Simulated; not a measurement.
**WS2/WSe2 (van der Waals superlattice) (P3m1): converging the G0W0 gap**

How do accuracy and time trade against each other in G0W0 on WS2/WSe2 (van der Waals superlattice) (P3m1)?

Method: G0W0 on PBEsol, plane waves, PAW; PAW set soft_1.

### Step 1. The structure

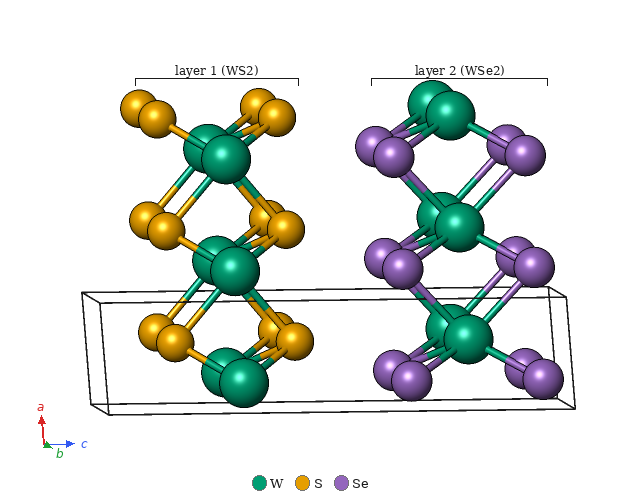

Start, viewed from the side, with the c axis across the page; tungsten teal, sulfur orange, selenium purple. 3×2×1 cells are drawn.

The structure was relaxed with PBEsol-D3(BJ). The runs that relaxed it are not among those shown. Spin-orbit coupling is left out unless a step names it.

### Step 2. 111 empty bands, screening to 60 eV

Now the one-shot GW correction: screening in the RPA, then the self-energy of the levels asked for. This step takes PAW set soft_1 files.

input.yaml reads:

```yaml
crystal:
  lattice:
    - [3.1704869333, 0.0, 0.0]
    - [-1.5852434667, 2.7457222266, 0.0]
    - [0.0, 0.0, 12.0980131729]
  atoms:
    - { symbol: W, position: [0.3333333333, 0.6666666667, 0.245847943] }
    - { symbol: S, position: [0.6666666667, 0.3333333333, 0.3741649112] }
    - { symbol: S, position: [0.6666666667, 0.3333333333, 0.1175302787] }
    - { symbol: W, position: [0.6666666667, 0.3333333333, 0.7462670013] }
    - { symbol: Se, position: [0.3333333333, 0.6666666667, 0.887178422] }
    - { symbol: Se, position: [0.3333333333, 0.6666666667, 0.605352138] }
kpoints:
  mp_grid: { grid: [9, 9, 2] }
hamiltonian:
  xc: pbesol
  pseudopotentials: { kind: paw, paw: { folder: soft_1 }, xc_functional: pbe }
scf:
  occupations: { method: fixed }
gw:
  n_empty_bands: 111
  ecut_chi: 60
  qp_bands: [v2, c2]
  qp_kpoints: band_edges
  screening: { model: contour_deformation }
```

Started as:

```bash
dft run input.yaml --threads 3 --pin off --max-ram 92160MiB --backend cuda --events-out ev --progress --plain --runs-dir out --devices 1 --max-vram 13GiB
```

Numbers of over 12 decimals in the logs are rounded to 6 here.

The log of the run:

```text
GPUs: using 1 of 1 available (devices: 1).
Engine: dft, x86_64-unknown-linux-gnu
Pseudopotentials: kind: paw
Pseudopotential: W, paw, valence charge 14, recommended cutoff 420 eV (normal), soft_1/W.paw
Pseudopotential: S, paw, valence charge 6, recommended cutoff 420 eV (normal), soft_1/S.paw
Pseudopotential: Se, paw, valence charge 16, recommended cutoff 420 eV (normal), soft_1/Se.paw
Functional definition: PBEsol
  exchange = pbesol_x
  correlation = pbesol_c
device memory: the entry about to start is reckoned to put 1.6 GiB on a device that reports 12.1 GiB free
GPU FFT provider: cuFFT
GPU libraries: cuBLAS 13.8.2, cuFFT 12.4.0, cuSOLVER 12.3.4
Crystal: 6 atoms, lattice volume = 105.317 Å³
Basis set: ecut = 420 eV, 2045 PW (Γ)
Bands: 44, of which v1, the nominal top of the filled ones, is band 36 counted from 1 (35 counted from 0)
Symmetry: 6 space group operations
Space group: P3m1 (ITA 156), of the structure as read, at distance tolerance 4.7e-5 Å
k-points: 24 of 162 (time reversal used)
Non-local potential: W, projectors of the file, l = 0: 3, l = 1: 2, l = 2: 2, l = 3: 1
Non-local potential: S, projectors of the file, l = 0: 2, l = 1: 2, l = 2: 1
Non-local potential: Se, projectors of the file, l = 0: 2, l = 1: 2, l = 2: 3, l = 3: 1
PAW form: soft (Blöchl's): semilocal exchange-correlation on the pseudo side does not see the compensation charge
PAW frozen core: W, regenerated for the run's functional, and the local potential with it (the file was generated under x = pbe(κ = 0.804, μ = 0.219515), c = pbe(β = 0.066725))
PAW frozen core: S, regenerated for the run's functional, and the local potential with it (the file was generated under x = pbe(κ = 0.804, μ = 0.219515), c = pbe(β = 0.066725))
PAW frozen core: Se, regenerated for the run's functional, and the local potential with it (the file was generated under x = pbe(κ = 0.804, μ = 0.219515), c = pbe(β = 0.066725))
PAW one-centre angular grid: W, 590 points (default); XC on 64 Gauss nodes
PAW one-centre angular grid: S, 110 points (default); XC on 64 Gauss nodes
PAW one-centre angular grid: Se, 590 points (default); XC on 64 Gauss nodes
Initial density: superposition of atomic densities (chi_scale 0.1, normalization cell, long waves kept (reshape's long-wave potential 0.04 eV rms))
Initial wavefunctions: pseudopotential atomic-orbital guess
GPU buffer pool allocated for 46656 grid points (all kernels)
GPU transforms: local potential and band sums: pruned to the plane-wave sphere, on 24×24×81
Functional: x = pbesol(κ = 0.804, μ = 0.123457), c = pbesol(β = 0.046)
SCF iter   1: F=—  HF=-33138.923113 eV  |F-HF|=—  |Δ(HF+E_count)|=         —  Δρ=4.18e-2  dr2=5.74e0  ethr=3.10e-3  ⟨swp⟩=5.0  Hψ=3774  notcnv=0  defer=128
preconditioner: auto → Resta (q_TF=auto, 2.561 Å⁻¹)  ε∞=7.0  [insulator: Δε(μ)=0.599 eV  Ē_g=8.834 eV  n_scr=38 (ndim 8)  ℏωp=21.7 eV  f_vac=0.000  ε∞_Penn≈7.0]
SCF iter   2: F=—  HF=-33138.002779 eV  |F-HF|=—  |Δ(HF+E_count)|=   9.20e-1  Δρ=2.45e-2  dr2=9.30e-1  ethr=3.10e-3  ⟨swp⟩=2.2  Hψ=1544  notcnv=0  defer=125
SCF iter   3: F=—  HF=-33137.764387 eV  |F-HF|=—  |Δ(HF+E_count)|=   2.38e-1  Δρ=9.11e-3  dr2=2.44e-1  ethr=1.29e-3  ⟨swp⟩=2.5  Hψ=1611  notcnv=0  defer=134
SCF iter   4: F=—  HF=-33137.719205 eV  |F-HF|=—  |Δ(HF+E_count)|=   4.52e-2  Δρ=2.79e-3  dr2=9.82e-3  ethr=3.38e-4  ⟨swp⟩=2.3  Hψ=1351  notcnv=0  defer=142
SCF iter   5: F=—  HF=-33137.718904 eV  |F-HF|=—  |Δ(HF+E_count)|=   3.02e-4  Δρ=1.04e-3  dr2=2.07e-3  ethr=1.36e-5  ⟨swp⟩=2.5  Hψ=1839  notcnv=0  defer=144
SCF iter   6: F=—  HF=-33137.718855 eV  |F-HF|=—  |Δ(HF+E_count)|=   4.91e-5  Δρ=3.98e-4  dr2=2.46e-4  ethr=2.88e-6  ⟨swp⟩=2.0  Hψ=1823  notcnv=0  defer=144
SCF iter   7: F=—  HF=-33137.718981 eV  |F-HF|=—  |Δ(HF+E_count)|=   1.26e-4  Δρ=1.97e-4  dr2=1.13e-4  ethr=3.42e-7  ⟨swp⟩=3.0  Hψ=2078  notcnv=0  defer=134
SCF iter   8: F=—  HF=-33137.718963 eV  |F-HF|=—  |Δ(HF+E_count)|=   1.74e-5  Δρ=4.99e-5  dr2=4.25e-6  ethr=1.57e-7  ⟨swp⟩=3.0  Hψ=2010  notcnv=0  defer=106
SCF iter   9: F=—  HF=-33137.718966 eV  |F-HF|=—  |Δ(HF+E_count)|=   2.48e-6  Δρ=1.84e-5  dr2=4.50e-7  ethr=5.90e-9  ⟨swp⟩=2.9  Hψ=1968  notcnv=0  defer=102
SCF iter  10: F=-33137.718966 eV  HF=-33137.718966 eV  |F-HF|=8.80e-10  |Δ(HF+E_count)|=   2.18e-7  Δρ=3.52e-6  dr2=1.62e-8  ethr=1.39e-10  ⟨swp⟩=10.6  Hψ=4173  notcnv=0
SCF 1 converged in 10 iterations: F = -33137.718966 eV  dr2 = 1.62e-8
  greatest PAW one-centre occupation: 1.000 electrons in one spin orbital (limit 2), on the Se atom at site 4 (counted from 0), in its partial waves of l = 2
device memory: the entry about to start is reckoned to put 1.6 GiB (of the 1.8 GiB reckoned in all, the device holds 0.2 GiB already) on a device that reports 11.7 GiB free
NSCF: frozen V_eff on 24 k-points, pencils in batches of 32, up to order 176
the band table was solved once the SCF had ended and its energy, with any forces and stress, was formed, with the checks that follow a solve (4359 applications of the Hamiltonian). They found nothing against the state; the energy, forces and stress were not computed again (output.eigenvalues in the input reference)
device memory: the entry about to start is reckoned to put 4.2 GiB on a device that reports 11.9 GiB free
NSCF: frozen V_eff on 24 k-points
G₀W₀ screening: q 1/24
[... further progress lines ...]
device memory: the entry about to start is reckoned to put 0.6 GiB on a device that reports 11.2 GiB free
NSCF: frozen V_eff on 1 k-points
device memory: the entry about to start is reckoned to put 0.6 GiB on a device that reports 11.2 GiB free
NSCF: frozen V_eff on 1 k-points
SCF converged after 10 iterations
Free energy (F): -33137.718966 eV
Harris-Foulkes:  -33137.718966 eV  (|F-HF|=8.80e-10)
Internal energy: -33137.718966 eV  (E = F + TS)
E sigma→0 (E₀):  -33137.718966 eV
Fermi energy:    13.543273 eV
--- Per-component energies (eV) ---
  E_band       = -962.681538
  E_kinetic    = 1285.110394
  E_local      = -8913.507934  (includes V_loc(G=0)·N_el)
  E_nonlocal   = -681.092198
  E_hartree    = 4443.157536
  E_xc         = -881.192114
  E_vxc        = -813.734255  (∫ρ·V_xc dr)
  E_paw        = -22259.332033  (= ΣΔE_a)
  E_vpaw       = -725.769328  (= ΣTr[D̂ρ^β])
  E_aug_tail   = -0.000400  (compensation charges beyond the density's cutoff)
  E_ewald      = -6133.446735
  E_core_change = 2.584518  (= ΣΔE_core)
  E_smearing   = -0.000000  (= −TS)
  E_closure    = -0.000000  (closes the sum)
  Σ components = -33137.718966   (vs F -33137.718966, Δ=0.00e0)
--- Band table (eV; the first three rows and the last of 24) ---
  k-point 0: bands = [... 32 lower, 12.3605, 12.3605, 12.5218, 13.5433, 15.5077, 15.5077, 15.6807, 15.6807, ... 4 higher]
  k-point 1: bands = [... 32 lower, 12.3578, 12.3578, 13.2265, 13.3604, 15.5032, 15.5032, 15.6977, 15.6977, ... 4 higher]
  k-point 2: bands = [... 32 lower, 12.0127, 12.0695, 12.6730, 13.0861, 15.4442, 15.4465, 15.4848, 15.8748, ... 4 higher]
  k-point 23: bands = [... 32 lower, 10.2033, 10.5821, 12.5501, 13.1701, 14.4197, 15.3944, 15.6816, 15.8627, ... 4 higher]
--- G₀W₀: contour deformation, 7 samples at zero and on the imaginary axis and 1 off it, 162 q-points, 111 empty bands' worth ---
  eigenvalues of the whole cell's RPA ε∞ on this k-mesh (on a slab, of 1 + 4πα/V) = 8.9585, 15.6009, 15.6009; static W/v taken at q = 0 is 0.076415
  gw.qp_kpoints: band_edges: 17 of 24 stored k-points solved, in 1 pass; an edge of the gap read off the rows below is read off those points alone
    valence top: of the k-points left out ik 16 came nearest to being solved in a further pass, in band 36 (counted from 1, as in the quasiparticle table): it holds the edge there only if its correction is more favourable than any solved in that band by at least 0.735 eV; those differ by 0.272 eV
    conduction bottom: of the k-points left out ik 14 came nearest to being solved in a further pass, in band 37 (counted from 1, as in the quasiparticle table): it holds the edge there only if its correction is more favourable than any solved in that band by at least 0.515 eV; those differ by 0.218 eV
    ik  band        ε_KS         Σx   Σc(E_QP)       V_xc       Z   E_QP_lin       E_QP  E_QP is
     0    35     12.5218   -18.5934     2.1335   -16.5371  0.7764    12.5990    12.5991  root
     0    36     13.5433   -19.4677     0.8031   -19.0692  0.7702    13.9468    13.9478  root
     0    37     15.5077   -13.6425    -3.8710   -18.3094  0.7675    16.3148    16.3036  root
     0    38     15.5077   -13.6425    -3.8710   -18.3094  0.7675    16.3148    16.3036  root
     1    35     13.2265   -19.2747     1.2105   -18.3889  0.7708    13.5503    13.5512  root
     1    36     13.3604   -19.2026     1.0240   -18.5193  0.7719    13.7003    13.7011  root
     1    37     15.5032   -13.6458    -3.8643   -18.3052  0.7676    16.3094    16.2983  root
     1    38     15.5032   -13.6458    -3.8643   -18.3052  0.7676    16.3094    16.2983  root
     2    35     12.6730   -18.7196     2.0106   -16.8226  0.7787    12.7864    12.7866  root
     2    36     13.0861   -19.2344     1.0255   -18.5714  0.7686    13.4475    13.4486  root
     2    37     15.4442   -13.9538    -3.6937   -18.3786  0.7609    16.1857    16.1753  root
     2    38     15.4465   -13.7240    -3.9132   -18.4388  0.7704    16.2593    16.2481  root
     3    35     12.9809   -19.0524     1.2242   -18.1331  0.7708    13.2850    13.2858  root
     3    36     12.9943   -19.2695     1.3020   -18.2819  0.7692    13.3077    13.3087  root
     3    37     15.4261   -13.7464    -3.9428   -18.5022  0.7713    16.2503    16.2390  root
     3    38     15.5132   -14.0249    -3.6642   -18.4116  0.7568    16.2465    16.2356  root
     4    35     12.0317   -18.6582     2.2242   -16.5049  0.7709    12.1025    12.1026  root
     4    36     12.2081   -18.9969     1.5224   -17.7642  0.7594    12.4965    12.4977  root
     4    37     14.7697   -13.5993    -3.4814   -17.7727  0.7741    15.4684    15.4618  root
     4    38     15.1769   -14.3405    -3.6472   -18.7263  0.7616    15.9252    15.9155  root
     6    35     11.8681   -18.7766     1.7536   -17.2702  0.7560    12.1142    12.1153  root
     6    36     12.3975   -19.0850     1.9448   -17.3247  0.7725    12.5815    12.5820  root
     6    37     14.9795   -13.9668    -3.7236   -18.4100  0.7694    15.7076    15.6991  root
     6    38     15.1775   -15.3046    -3.9368   -20.0510  0.7583    16.0000    15.9872  root
[...]
22    35     12.5302   -18.5545     0.8818   -18.0089  0.7686    12.8654    12.8664  root
    22    36     13.2704   -18.5561     0.8493   -18.0441  0.7699    13.6068    13.6077  root
    22    37     14.4184   -15.7789    -3.3219   -19.9090  0.7697    15.2352    15.2265  root
    22    38     15.0020   -11.6333    -3.7406   -16.0103  0.7851    15.6437    15.6384  root
    23    35     12.5501   -18.6306     0.8292   -18.1505  0.7690    12.8983    12.8992  root
    23    36     13.1701   -18.1255     0.8643   -17.5727  0.7700    13.4809    13.4817  root
    23    37     14.4197   -15.8006    -3.3221   -19.9314  0.7695    15.2370    15.2283  root
    23    38     15.3944   -15.7833    -3.6390   -20.2257  0.7645    16.2083    16.1977  root
```

It took 75 s on 1 × NVIDIA H100 80GB HBM3 (shared by 6 runs) with 3 threads of AMD EPYC 7R13 (Zen 3), shared host; peak memory 1.3 GiB.

In the SCF lines HF is the Harris–Foulkes energy and dr2 the Hartree energy of the density residual, in eV; the loop may stop once dr2 is under the threshold and the program's other checks hold. Hψ counts applications of the Hamiltonian.

Numbers from this step:

| Quantity | Value |
| --- | --- |
| bands summed | 147 |
| RPA ε∞ on this mesh (eigenvalues) | 8.958, 15.60, 15.60 |
| plane waves in the screening matrix | 99 |
| q-points in the mesh | 162 |
| G0W0 gap on the mesh | 1.064 eV |
| k of the valence top | 0, 0, 0 |
| k of the conduction bottom | 0.1111, 0.2222, 0 |
| starting gap on the mesh | 0.8072 eV |
| Z at the valence top | 0.7702 |
| Z at the conduction bottom | 0.7774 |
| least direct G0W0 gap on the computed points | 1.619 eV |

The gap on the mesh goes from 0.81 eV to 1.06 eV, a correction of +0.26 eV. Between the two edge states, bare exchange in place of the xc potential would open the gap by 4.37 eV, and correlation takes back 4.11 eV.

### Step 3. 439 empty bands, screening to 150 eV

Bands and screening cutoff are moved together, since each hides the error of the other.

Edit input.yaml of step 2 so:

```diff
@@ -20,4 +20,4 @@
 gw:
-  n_empty_bands: 111
-  ecut_chi: 60
+  n_empty_bands: 439
+  ecut_chi: 150.0
   qp_bands: [v2, c2]
```

The log of the run:

```text
GPUs: using 1 of 1 available (devices: 1).
[...]
GPU FFT provider: cuFFT
GPU libraries: cuBLAS 13.8.2, cuFFT 12.4.0, cuSOLVER 12.3.4
Crystal: 6 atoms, lattice volume = 105.317 Å³
Basis set: ecut = 420 eV, 2045 PW (Γ)
Bands: 44, of which v1, the nominal top of the filled ones, is band 36 counted from 1 (35 counted from 0)
Symmetry: 6 space group operations
[...]
k-points: 24 of 162 (time reversal used)
[...]
GPU buffer pool allocated for 46656 grid points (all kernels)
[...]
SCF iter   1: F=—  HF=-33138.923113 eV  |F-HF|=—  |Δ(HF+E_count)|=         —  Δρ=4.18e-2  dr2=5.74e0  ethr=3.10e-3  ⟨swp⟩=5.0  Hψ=3774  notcnv=0  defer=128
[...]
SCF iter  10: F=-33137.718966 eV  HF=-33137.718966 eV  |F-HF|=8.80e-10  |Δ(HF+E_count)|=   2.18e-7  Δρ=3.52e-6  dr2=1.62e-8  ethr=1.39e-10  ⟨swp⟩=10.6  Hψ=4173  notcnv=0
SCF 1 converged in 10 iterations: F = -33137.718966 eV  dr2 = 1.62e-8
[...]
NSCF: frozen V_eff on 24 k-points, pencils in batches of 32, up to order 176
[...]
NSCF: frozen V_eff on 24 k-points
G₀W₀ screening: q 1/24
[... further progress lines ...]
[...]
SCF converged after 10 iterations
Free energy (F): -33137.718966 eV
[...]
Internal energy: -33137.718966 eV  (E = F + TS)
E sigma→0 (E₀):  -33137.718966 eV
Fermi energy:    13.543273 eV
[...]
--- Band table (eV; the first three rows and the last of 24) ---
  k-point 0: bands = [... 32 lower, 12.3605, 12.3605, 12.5218, 13.5433, 15.5077, 15.5077, 15.6807, 15.6807, ... 4 higher]
  k-point 1: bands = [... 32 lower, 12.3578, 12.3578, 13.2265, 13.3604, 15.5032, 15.5032, 15.6977, 15.6977, ... 4 higher]
  k-point 2: bands = [... 32 lower, 12.0127, 12.0695, 12.6730, 13.0861, 15.4442, 15.4465, 15.4848, 15.8748, ... 4 higher]
  k-point 23: bands = [... 32 lower, 10.2033, 10.5821, 12.5501, 13.1701, 14.4197, 15.3944, 15.6816, 15.8627, ... 4 higher]
[...]
0    35     12.5218   -18.5934     1.5816   -16.5371  0.7706    12.0441    12.0471  root
     0    36     13.5433   -19.4677     0.2537   -19.0692  0.7622    13.3983    13.3985  root
     0    37     15.5077   -13.6425    -4.3701   -18.3094  0.7608    15.8059    15.8045  root
     0    38     15.5077   -13.6425    -4.3701   -18.3094  0.7608    15.8059    15.8045  root
     1    35     13.2265   -19.2747     0.6755   -18.3889  0.7638    13.0158    13.0162  root
     1    36     13.3604   -19.2026     0.4748   -18.5193  0.7639    13.1516    13.1519  root
     1    37     15.5032   -13.6458    -4.3632   -18.3052  0.7609    15.8007    15.7994  root
     1    38     15.5032   -13.6458    -4.3632   -18.3052  0.7609    15.8007    15.7994  root
[...]
23    35     12.5501   -18.6306     0.3517   -18.1505  0.7625    12.4217    12.4219  root
    23    36     13.1701   -18.1255     0.4014   -17.5727  0.7643    13.0186    13.0189  root
    23    37     14.4197   -15.8006    -3.8342   -19.9314  0.7608    14.7173    14.7163  root
    23    38     15.3944   -15.7833    -4.1581   -20.2257  0.7558    15.6799    15.6787  root
```

Elapsed: 100 s, on 1 × NVIDIA H100 80GB HBM3 (shared by 6 runs) with 3 threads; peak memory 2.4 GiB.

Numbers from this step:

| Quantity | Value |
| --- | --- |
| bands summed | 475 |
| RPA ε∞ on this mesh (eigenvalues) | 8.869, 15.09, 15.09 |
| plane waves in the screening matrix | 463 |
| q-points in the mesh | 162 |
| G0W0 gap on the mesh | 1.164 eV |
| k of the valence top | 0, 0, 0 |
| k of the conduction bottom | 0.1111, 0.2222, 0 |
| starting gap on the mesh | 0.8072 eV |
| Z at the valence top | 0.7622 |
| Z at the conduction bottom | 0.7709 |
| least direct G0W0 gap on the computed points | 1.591 eV |

Against the run with 9×9×2 mesh, 111 empty bands, screening to 60 eV, PAW set soft_1 files, the gap moves by +0.10 eV.

### Step 4. The runs together

Times are wall times on 1 × NVIDIA H100 80GB HBM3 (shared by 6 runs) with 3 threads of AMD EPYC 7R13 (Zen 3), shared host, good to a factor of about two.

```csv
mesh,files,frequency,bands summed,cutoff (eV),start (eV),G0W0 (eV),time,host memory (GiB)
9×9×2,PAW set soft_1,contour deformation,147,60,0.807,1.064,75 s,1.3
9×9×2,PAW set soft_1,contour deformation,475,150,0.807,1.164,100 s,2.4
```

The parts of the quasiparticle energy at the two band edges (eV; QP = start + Σx + Σc − Vxc):

```csv
run,edge,start,Σx,Σc,Vxc,Z,QP
147 bands,valence top,13.54,-19.47,0.80,-19.07,0.77,13.95
147 bands,conduction bottom,14.35,-13.48,-3.31,-17.45,0.78,15.01
475 bands,valence top,13.54,-19.47,0.25,-19.07,0.76,13.40
475 bands,conduction bottom,14.35,-13.48,-3.76,-17.45,0.77,14.56
```

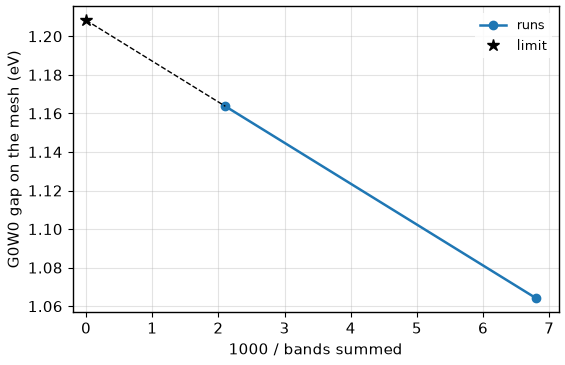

The gap against one over the number of bands; the dashed line carries the two highest rungs to the limit.

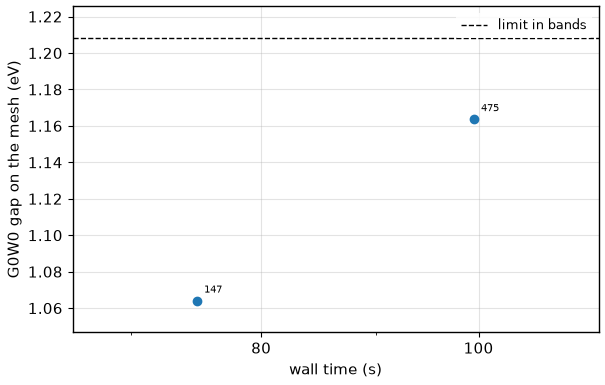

Result against wall time.

### Step 5. Results

```json
{
  "147 bands, 60 eV": "1.064 eV",
  "475 bands, 150 eV": "1.164 eV",
  "estimated limit in bands and cutoff": "1.21 eV",
  "mesh and start": "9×9×2, PBEsol"
}
```

In words: A line in one over the bands through the two rungs gives 1.21 eV, +0.04 eV from the top rung; with two points alone it is an unchecked estimate. The rungs stand 0.14 eV (147 bands) and 0.04 eV (475 bands) from it. From 147 to 475 bands the gap moves by +0.10 eV. Σc changes by −0.55 eV at the valence top and −0.45 eV at the conduction bottom, so the levels themselves move more than the gap between them. The 9×9×2 mesh misses a band edge: over a band path and its finer mesh (run apart) the PBEsol gap is 0.69 eV, so the G0W0 gap over the zone may lie about 0.12 eV below its value on the mesh. The many-body steps are scalar-relativistic: spin-orbit coupling is not in them.

[Paths, hosts, dates, memory and timing lines, banners, echoed tables and standing remarks are left out of the program output.]

[Logs are printed without paths, hosts, clocks, repeated set-up lines and the standing remarks that a program may print on its own settings, such as how far it seeks lower states.]

[Runs of the session that timed out or met a known fault of the program may be left out.]

[Cells called generated may have been cut or substituted from an entry of the Crystallography Open Database or the Materials Project.]

[Hosts, paths, dates, database ids (printed as entryN), source tags and the programs' standing remarks are cut or masked in the printed files.]
